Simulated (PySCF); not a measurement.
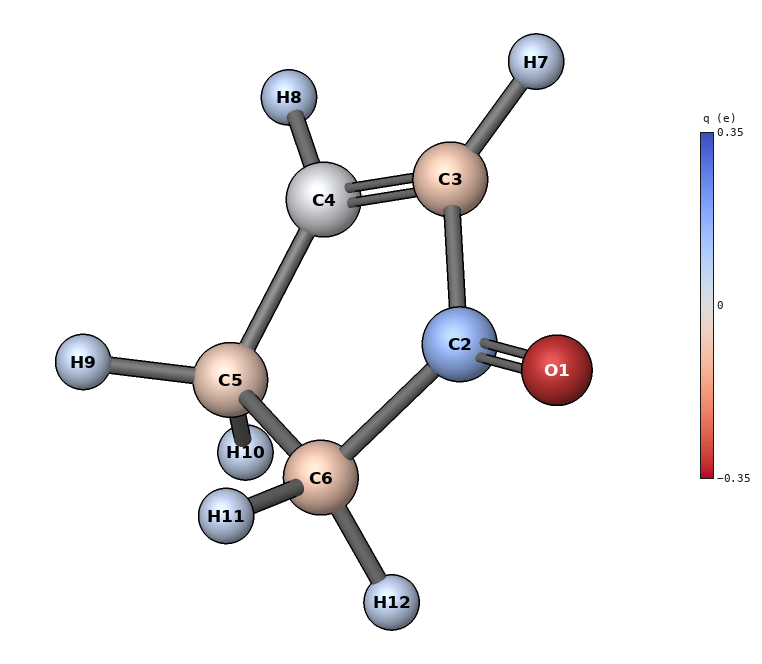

Atoms are coloured by their Hirshfeld charges. Computed geometry: PBE0-D3(BJ)/def2-SVP optimisation. No frequency run is at hand to confirm it as a minimum. Properties computed with PBE0/pcSseg-1 in acetonitrile (IEF-PCM) (PySCF 2.14.0).

Q: Which atom carries the highest charge (most positive or least negative)?

A: C2 (0.14 e).

Q: And the lowest?

A: O1 (−0.31 e).

List the Hirshfeld charges.

| atom | value (e) |
| --- | --- |
| O1 | −0.31 |
| C2 | 0.14 |
| C3 | −0.07 |
| C4 | 0.01 |
| C5 | −0.06 |
| C6 | −0.08 |
| H7 | 0.06 |
| H8 | 0.07 |
| H9 | 0.06 |
| H10 | 0.06 |
| H11 | 0.06 |
| H12 | 0.06 |

Cost: the PBE0/pcSseg-1 NMR shielding run behind this (12 atoms in its input) took 16 s of wall time on one thread (processor not recorded).
